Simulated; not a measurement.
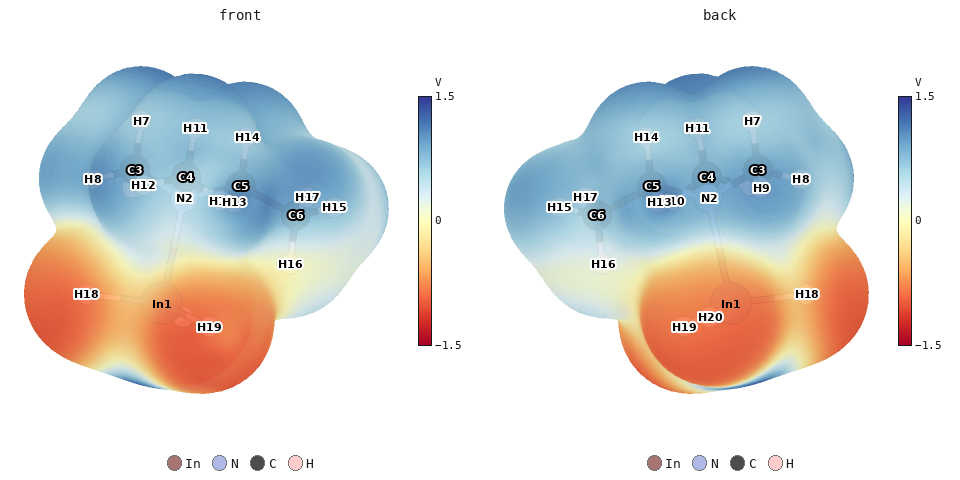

Figure 1: C4H14InN (In(NMe2Et)H3). The electrostatic potential painted on the density surface at 0.002 e/bohr³, seen from the front and from behind; red is negative and blue positive.

Geometry: r2SCAN-D4/def2-SVP; core potentials replace the inner electrons of In.

Level of theory: RKS PBE0-D4/def2-TZVP.

```xyz
20

In    0.4174   -0.0775   -2.2324
N     0.4127   -0.0686    0.1772
C     1.4884   -0.9806    0.5872
C     0.7105    1.2936    0.6356
C    -0.8739   -0.5684    0.7136
C    -2.0910    0.2468    0.3166
H     1.5663   -1.0311    1.6914
H     2.4455   -0.6354    0.1724
H     1.2844   -1.9894    0.1991
H    -0.0434    1.9971    0.2593
H     0.7398    1.3462    1.7426
H     1.6899    1.6006    0.2406
H    -0.9841   -1.6006    0.3435
H    -0.7953   -0.6261    1.8207
H    -2.9967   -0.2628    0.6782
H    -2.1716    0.3442   -0.7770
H    -2.0857    1.2564    0.7544
H     2.1538   -0.0145   -2.3809
H    -0.4795    1.3846   -2.5371
H    -0.3875   -1.6146   -2.4048
```

> Describe the electrostatic potential map.

The most negative region (about −1.0 V) lies over H18, H19 and H20, the most positive (about +1.2 V) over In1, H7, H11 and H13.

The PBE0-D4/def2-TZVP single point behind this (20 atoms in its input) took 11 s of wall time on one NVIDIA H100 GPU, with 2 threads of AMD EPYC 7R13. Command: `dft run in.yaml --threads 2 --pin off --events-out ev --progress --plain --max-ram 32768MiB --backend cuda --devices 0, --max-vram 18GiB`. The host and GPU were shared, and the program was a development build.
